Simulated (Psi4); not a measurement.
# C$_{2}$H$_{6}$Si: excited-state calculation

- system: C$_{2}$H$_{6}$Si, SMILES C=C[SiH3]
- method: TDA (B3LYP)/6-311+G**, RKS (Psi4 1.11)

The geometry comes from this level: PBE0-D4/def2-TZVP.

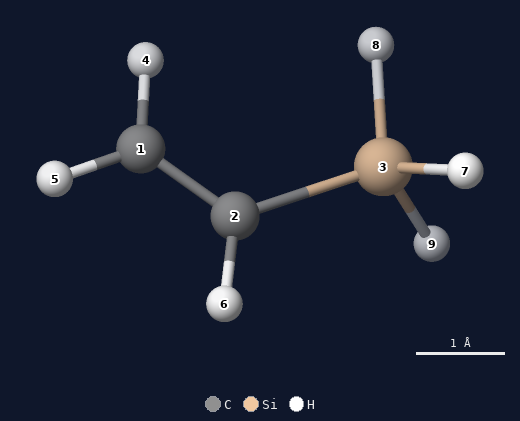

The structure (ball-and-stick view, seen at a tilt; atoms are numbered from 1 in the order of the input). Bond lengths as drawn: C–C 1.33 Å, C–H 1.09 Å, C–Si 1.86 Å and H–Si 1.49 Å.

Input file (job.inp)
```python
memory 1600 MB

molecule {
  0 1
  C     -0.713700     0.870200    -1.048300
  C     -0.071300     0.712500     0.105600
  Si     0.560600    -0.932000     0.700100
  H     -0.905700     0.033000    -1.713900
  H     -1.076700     1.838600    -1.381500
  H      0.089400     1.592000     0.727600
  H      2.035800    -0.893900     0.893800
  H      0.223400    -1.972400    -0.307300
  H     -0.053200    -1.294300     2.006700
  symmetry c1
}

set {
  basis 6-311+G**
  puream true
  scf_type pk
  dft_radial_points 35
  dft_spherical_points 110
  save_jk true
}

from psi4.driver.procrouting.response.scf_response import tdscf_excitations
energy_value, wavefunction = energy('b3lyp', return_wfn=True)
states = tdscf_excitations(wavefunction, states=4, tda=True)
```

Machine: 1 thread of AMD EPYC (Zen 3), 24 GiB of memory available, shared host.

Run as:
```bash
psi4 -n 1 job.inp job.out
```

What the program printed
```
Psi4 1.11 release

   => Loading Basis Set <=

    Name: 6-311+G**
    Role: ORBITAL
    Keyword: BASIS

         ---------------------------------------------------------
                                   SCF
                              RKS Reference
                        1 Threads,   1525 MiB Core
         ---------------------------------------------------------

  ==> Geometry <==

    Molecular point group: c1
    Full point group: C1

    Geometry (in Angstrom), charge = 0, multiplicity = 1:

       Center              X                  Y                   Z               Mass
    ------------   -----------------  -----------------  -----------------  -----------------
         C           -0.827089773683     1.004361142218    -1.194815719193    12.000000000000
         C           -0.184689773683     0.846661142218    -0.040915719193    12.000000000000
         SI           0.447210226317    -0.797838857782     0.553584280807    27.976926534650
         H           -1.019089773683     0.167161142218    -1.860415719193     1.007825032230
         H           -1.190089773683     1.972761142218    -1.528015719193     1.007825032230
         H           -0.023989773683     1.726161142218     0.581084280807     1.007825032230
         H            1.922410226317    -0.759738857782     0.747284280807     1.007825032230
         H            0.110010226317    -1.838238857782    -0.453815719193     1.007825032230
         H           -0.166589773683    -1.160138857782     1.860184280807     1.007825032230

  Running in c1 symmetry.

  Rotational constants: A =      1.14623  B =      0.17629  C =      0.16128 [cm^-1]
  Rotational constants: A =  34363.08771  B =   5284.91895  C =   4834.96981 [MHz]
  Nuclear repulsion =   98.321908362882866

  Charge       = 0
  Multiplicity = 1
  Electrons    = 32
  Nalpha       = 16
  Nbeta        = 16

  ==> Algorithm <==

  SCF Algorithm Type is PK.
  DIIS enabled.
  MOM disabled.
  Fractional occupation disabled.
  Guess Type is SAD.
  Energy threshold   = 1.00e-06
  Density threshold  = 1.00e-06
  Integral threshold = 1.00e-12

  ==> Primary Basis <==

  Basis Set: 6-311+G**
    Blend: 6-311+G**
    Number of shells: 58
    Number of basis functions: 110
    Number of Cartesian functions: 113
    Spherical Harmonics?: true
    Max angular momentum: 2

  ==> DFT Potential <==

   => LibXC <=

    Version 7.1.2

   => Composite Functional: B3LYP <=

    B3LYP Hyb-GGA Exchange-Correlation Functional

    Deriv               =              1
    GGA                 =           TRUE
    Meta                =          FALSE

    Exchange Hybrid     =           TRUE
    MP2 Hybrid          =          FALSE

   => Exchange Functionals <=

    0.0800   Slater exchange
    0.7200         Becke 88

   => Exact (HF) Exchange <=

    0.2000               HF

   => Correlation Functionals <=

    0.1900   Vosko, Wilk & Nusair (VWN5_RPA)
    0.8100   Lee, Yang & Parr

   => LibXC Density Thresholds  <==

    XC_HYB_GGA_XC_B3LYP:  1.00E-15

   => Molecular Quadrature <=

    Radial Scheme          =       TREUTLER
    Pruning Scheme         =           NONE
    Nuclear Scheme         =       TREUTLER

    Blocking Scheme        =         OCTREE
    BS radius alpha        =              1
    Pruning alpha          =              1
    Radial Points          =             35
    Spherical Points       =            110
    Total Points           =          33943
    Total Blocks           =            331
    Max Points             =            255
    Max Functions          =            109
    Weights Tolerance      =       1.00E-15

  ==> Integral Setup <==

  Using in-core PK algorithm.
   Calculation information:
      Number of atoms:                   9
      Number of AO shells:              58
      Number of primitives:             99
      Number of atomic orbitals:       113
      Number of basis functions:       110

      Integral cutoff                 1.00e-12
      Number of threads:                 1

  Performing in-core PK
  Using 37277130 doubles for integral storage.
  We computed 1338031 shell quartets total.
  Whereas there are 1464616 unique shell quartets.

  ==> DiskJK: Disk-Based J/K Matrices <==

    J tasked:                  Yes
    K tasked:                  Yes
    wK tasked:                  No
    Memory [MiB]:             1117
    Schwarz Cutoff:          1E-12

  Cached 25.1% of DFT collocation blocks in 0.023 [GiB].

  Minimum eigenvalue in the overlap matrix is 8.8799392791E-05.
  Reciprocal condition number of the overlap matrix is 1.0844909077E-05.
    Using symmetric orthogonalization.

  ==> Pre-Iterations <==

  SCF Guess: Superposition of Atomic Densities via on-the-fly atomic UHF (no occupation information).

   -------------------------
    Irrep   Nso     Nmo
   -------------------------
     A        110     110
   -------------------------
    Total     110     110
   -------------------------

  ==> Iterations <==

                        Total Energy        Delta E     RMS |[F,P]|

   @RKS iter SAD:  -368.66471022756514   -3.68665e+02   0.00000e+00
   @RKS iter   1:  -368.99217824374523   -3.27468e-01   7.48439e-03 DIIS/ADIIS
   @RKS iter   2:  -368.70027578920292    2.91902e-01   9.29059e-03 DIIS/ADIIS
   @RKS iter   3:  -369.33106359687434   -6.30788e-01   9.74933e-04 DIIS/ADIIS
   @RKS iter   4:  -369.33480042790433   -3.73683e-03   5.85118e-04 DIIS/ADIIS
   @RKS iter   5:  -369.33624568275559   -1.44525e-03   2.80818e-04 DIIS/ADIIS
   @RKS iter   6:  -369.33674402654941   -4.98344e-04   2.35295e-05 DIIS
   @RKS iter   7:  -369.33674763582621   -3.60928e-06   3.43862e-06 DIIS
   @RKS iter   8:  -369.33674772508442   -8.92582e-08   6.19019e-07 DIIS
  Energy and wave function converged.

  ==> Post-Iterations <==

   Electrons on quadrature grid:
      Ntotal   =   32.0004687552 ; deviation = 4.688e-04

    Orbital Energies [Eh]
    ---------------------

    Doubly Occupied:

       1A    -66.093289     2A    -10.184563     3A    -10.172310
       4A     -5.268875     5A     -3.627116     6A     -3.626851
       7A     -3.626677     8A     -0.774526     9A     -0.595050
      10A     -0.528110    11A     -0.464604    12A     -0.413923
      13A     -0.355902    14A     -0.346811    15A     -0.325469
      16A     -0.285565

    Virtual:

      17A     -0.026660    18A     -0.001115    19A      0.015983
      20A      0.023533    21A      0.032216    22A      0.038594
      23A      0.050028    24A      0.055665    25A      0.058205
      26A      0.083007    27A      0.085668    28A      0.104381
      29A      0.110458    30A      0.132527    31A      0.136987
      32A      0.149118    33A      0.157502    34A      0.183126
      35A      0.199293    36A      0.249137    37A      0.267189
      38A      0.267582    39A      0.319966    40A      0.334134
      41A      0.362057    42A      0.377028    43A      0.421215
      44A      0.447556    45A      0.472272    46A      0.512205
      47A      0.523348    48A      0.530972    49A      0.562315
      50A      0.622081    51A      0.651418    52A      0.658300
      53A      0.707264    54A      0.753851    55A      0.776665
      56A      0.802109    57A      0.844824    58A      0.847610
      59A      0.863672    60A      0.942346    61A      1.029890
      62A      1.093984    63A      1.187589    64A      1.213502
      65A      1.259486    66A      1.265295    67A      1.278776
      68A      1.366369    69A      1.446972    70A      1.471856
      71A      1.492539    72A      1.533829    73A      1.592869
      74A      1.605354    75A      1.609068    76A      1.667693
      77A      1.685756    78A      1.713552    79A      1.773848
      80A      1.877089    81A      1.900712    82A      2.041366
      83A      2.072522    84A      2.080865    85A      2.106699
      86A      2.138269    87A      2.159342    88A      2.251112
      89A      2.400640    90A      2.537804    91A      2.591297
      92A      2.601330    93A      2.643121    94A      2.669165
      95A      2.680788    96A      2.710863    97A      2.726812
      98A      2.885968    99A      2.960536   100A      3.239811
     101A      3.488255   102A      3.732135   103A      4.038536
     104A      5.658620   105A     11.417304   106A     11.433685
     107A     11.470882   108A     23.676807   109A     24.253007
     110A    141.120121

    Final Occupation by Irrep:
              A
    DOCC [    16 ]
    NA   [    16 ]
    NB   [    16 ]

  @RKS Final Energy:  -369.33674772508442

   => Energetics <=

    Nuclear Repulsion Energy =             98.3219083628828656
    One-Electron Energy =                -702.3009100034794301
    Two-Electron Energy =                 262.0993446471291008
    DFT Exchange-Correlation Energy =     -27.4570907316169261
    Empirical Dispersion Energy =           0.0000000000000000
    VV10 Nonlocal Energy =                  0.0000000000000000
    Total Energy =                       -369.3367477250844217

Computation Completed

Properties will be evaluated at   0.000000,   0.000000,   0.000000 [a0]

Properties computed using the SCF density matrix

 Multipole Moments:

 ------------------------------------------------------------------------------------
     Multipole            Electronic (a.u.)      Nuclear  (a.u.)        Total (a.u.)
 ------------------------------------------------------------------------------------

 L = 1.  Multiply by 2.5417464519 to convert [e a0] to [Debye]
 Dipole X            :          0.2318068           -0.3346190           -0.1028123
 Dipole Y            :          0.1282125            0.0838217            0.2120343
 Dipole Z            :          0.4837766           -0.6007496           -0.1169730
 Magnitude           :                                                    0.2630809

 ------------------------------------------------------------------------------------

	total time  =          5 seconds =       0.08 minutes

******************************************************************************************
**********                               WARNING                                **********
**********       The names of excited state variables changed between 1.5       **********
**********     and 1.6. For a quick solution, remove the symmetry specifier     **********
**********   from the variable name. For full details, see 'Notes on Psivars'   **********
**********                        in the documentation.                         **********
******************************************************************************************

         ---------------------------------------------------------
                         TDSCF excitation energies
         ---------------------------------------------------------

  ==> Options <==

     Residual threshold  : 1.0000e-04
     Initial guess       : denominators
     Reference           : RHF
     Solver type         : TDA (Davidson)

  ==> Requested Excitations <==

      4 singlet states with A symmetry

  ==> Seeking the lowest 4 singlet states with A symmetry

                         Generalized Davidson Solver

  ==> Options <==

    Max number of iterations        = 60
    Eigenvector tolerance           = 1.0000e-04
    Max number of expansion vectors = 800

  => Iterations <=
                           Max[D[value]]     Max[|R|]   # vectors
  DavidsonSolver iter   1:   2.78327e-01  4.64448e-02     16
  DavidsonSolver iter   2:   2.87233e-03  8.80686e-03     20
  DavidsonSolver iter   3:   1.55147e-04  1.73776e-03     24
  DavidsonSolver iter   4:   3.78342e-03  4.03958e-02     28
  DavidsonSolver iter   5:   1.92096e-03  6.26851e-03     32
  DavidsonSolver iter   6:   4.87333e-05  1.90452e-03     33
  DavidsonSolver iter   7:   4.36569e-06  3.39268e-04     34
  DavidsonSolver iter   8:   1.44264e-07  8.26734e-05     35      Converged

******************************************************************************************
**********                               WARNING                                **********
**********  Length-gauge rotatory strengths are **NOT** gauge-origin invariant  **********
******************************************************************************************

                                    Excitation Energy         Total Energy        Oscillator Strength             Rotatory Strength
     #   Sym: GS->ES (Trans)        au              eV              au          au (length)    au (velocity)    au (length)    au (velocity)
    ---- -------------------- --------------- --------------- --------------- --------------- --------------- --------------- ---------------
     1        A->A (1 A)       0.24904         6.77680        -369.08770       0.0085          0.0005         -0.0001         -0.0000
     2        A->A (1 A)       0.25051         6.81676        -369.08624       0.0072          0.0149         -0.0002         -0.0001
     3        A->A (1 A)       0.26926         7.32695        -369.06749       0.4681          0.1236         -0.0012         -0.0008
     4        A->A (1 A)       0.27375         7.44910        -369.06300       0.0045          0.0088          0.0003          0.0000

Contributing excitations
Only contributions with abs(coeff) > 1.00e-01 will be printed:

Excited State    1 (1 A):   0.24904 au   182.95 nm f = 0.0085
  Sums of squares: Xssq =  1.000000e+00
     15a  ->  17a     0.871897 (76.021%)
     16a  ->  18a    -0.449899 (20.241%)
     16a  ->  19a     0.142416 ( 2.028%)

Excited State    2 (1 A):   0.25051 au   181.88 nm f = 0.0072
  Sums of squares: Xssq =  1.000000e+00
     15a  ->  17a     0.456865 (20.873%)
     16a  ->  18a     0.880271 (77.488%)

Excited State    3 (1 A):   0.26926 au   169.22 nm f = 0.4681
  Sums of squares: Xssq =  1.000000e+00
     13a  ->  17a    -0.320323 (10.261%)
     16a  ->  17a     0.878349 (77.150%)
     16a  ->  22a    -0.225663 ( 5.092%)
     16a  ->  31a    -0.118513 ( 1.405%)

Excited State    4 (1 A):   0.27375 au   166.44 nm f = 0.0045
  Sums of squares: Xssq =  1.000000e+00
     16a  ->  18a    -0.110589 ( 1.223%)
     16a  ->  19a    -0.951729 (90.579%)
     16a  ->  20a    -0.241829 ( 5.848%)

******************************************************************************************
**********                               WARNING                                **********
**********       The names of excited state variables changed between 1.5       **********
**********     and 1.6. For a quick solution, remove the symmetry specifier     **********
**********   from the variable name. For full details, see 'Notes on Psivars'   **********
**********                        in the documentation.                         **********
******************************************************************************************

    Psi4 run time: 0:00:14.80
```

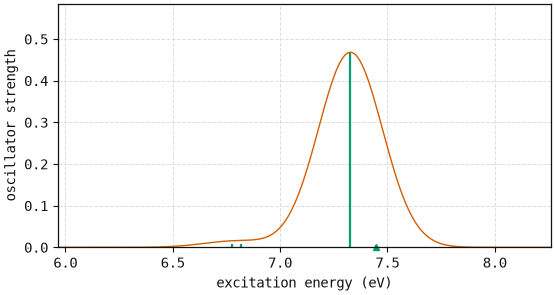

Computed excitations as sticks (degenerate states added up, dark ones marked on the axis), with a Gaussian envelope of 0.35 eV full width at half maximum, scaled to the tallest. Of the 4 states the lowest lies at 6.78 eV (f = 0.009); the strongest line is at 7.33 eV, or 169 nm (f = 0.468).

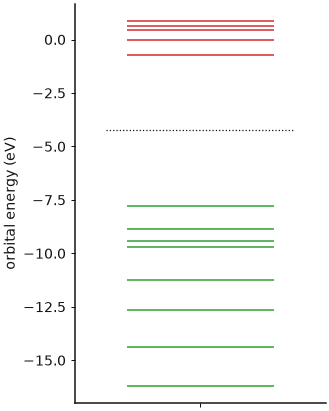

Orbital energies near the frontier; the dotted line parts filled from empty levels, and levels within 0.02 eV of each other stand side by side. Highest filled −7.77 eV, lowest empty −0.73 eV, 7.04 eV apart.

Summary

- outcome: converged
- total energy: −369.336748 hartree
- basis functions: 110
- HOMO: −7.77 eV
- LUMO: −0.73 eV
- dipole moment: 0.67 D
- lowest excitation: 6.78 eV
- wall time: 17 s
- peak memory: 0.51 GiB
